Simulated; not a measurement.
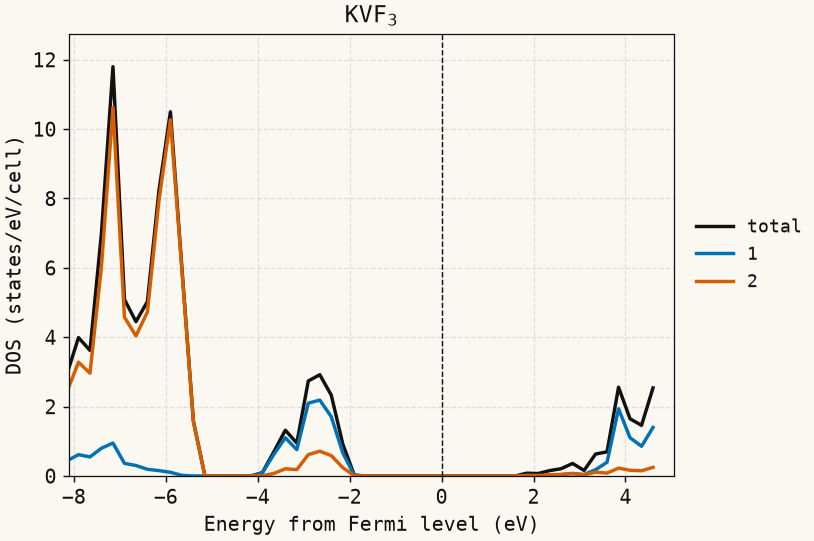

Density of states. Energies are counted from the Fermi level. The partial curves are projected on Löwdin-orthogonalised atomic shells.

System: KVF3, space group P1, 5 atoms in the cell.

DFT with PBE, PAW plane waves, spin-orbit coupling, Ueff = 6.35 eV on V d, 5×5×5 k mesh, Fermi-Dirac smearing of 0.1 eV.

The numbered curves are projections. Which is which? The candidates: F, V.

1 is V; 2 is F.

Is there a gap at the Fermi level, and how wide?

There is a gap; over the k points computed it is 4.05 eV.

The run is magnetic, with a net spin moment of 3.0 μB a cell, so time reversal doesn't pair the spinor levels. The structure was built from a prototype or by substitution, so it need not be a known phase. The atoms aren't at rest in this cell (largest force 2.2 eV/Å), so the relaxed material can differ. The cell is at 12 GPa in this functional.

Cost: the run behind this (5 atoms in its input) took 5.3 min (wall time) on 2 threads (processor not recorded). The program was a development build.
